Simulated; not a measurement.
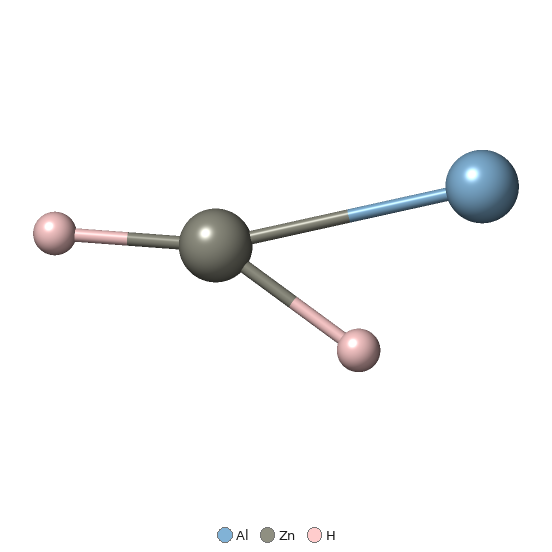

The species is neutral and a spin doublet. The computed structure is the end point of a PBE-D4/def2-SVP optimisation. No frequency run is at hand to confirm it as a minimum. Properties computed with UKS PBE-D4/def2-SVP.

What does the calculation give?

The species is AlH₂Zn.
- dipole moment: 0.29 D
- ⟨S²⟩ of the determinant: 0.754

The run behind this (4 atoms in its input) needed 31 s on 2 threads of Arm Neoverse V1. The host was shared, and the program was a development build.
